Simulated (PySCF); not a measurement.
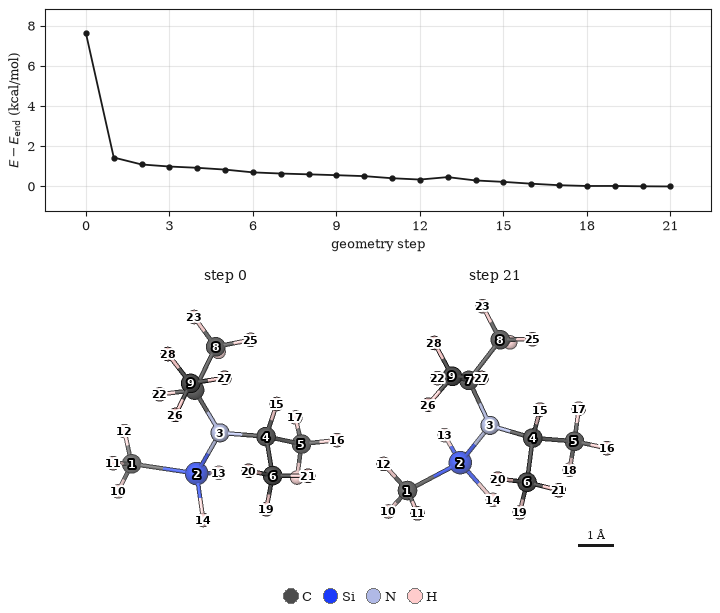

First and last geometry of a relaxation of C$_{7}$H$_{19}$NSi, with the history of the run. The picture is a ball-and-stick view, seen at a tilt.

The start comes from GFN2-xTB. Its atoms were then displaced at random by about 0.01 Å.

Level of theory: PBE0-D3(BJ)/def2-SVP geometry optimisation, gas phase in PySCF 2.14.0, density-fitted response routines. 

### What do the curves and the structures tell?

It converged. Over 21 geometry steps the energy falls by 7.63 kcal/mol. An H atom moves most after the best rigid fit: 1.97 Å. Largest moves by element: H 1.97 Å, C 1.14 Å, Si 0.42 Å, N 0.32 Å. Some distances before and after: C–N 1.401 → 1.460 Å, C–H 1.054 → 1.102 Å, H–Si 1.461 → 1.500 Å, C–Si 1.912 → 1.881 Å. Among the angles between lasting bonds that change: N–Si–H 112.6° → 108.5°, Si–N–C 121.2° → 117.8°, N–C–H 109.9° → 106.7°. Among other motions, groups turn about N–Si by about 65°. The run took 21 min on 1 thread of Arm Neoverse N1, with other jobs on the host.

```
step  E − E(0), kcal/mol
   0                0.00
   1               -6.19
   2               -6.54
   3               -6.64
   4               -6.70
   5               -6.79
   6               -6.93
   7               -6.99
   8               -7.03
   9               -7.07
  10               -7.12
  11               -7.22
  12               -7.29
  13               -7.17
  14               -7.33
  15               -7.40
  16               -7.49
  17               -7.57
  18               -7.61
  19               -7.61
  20               -7.62
  21               -7.63
```
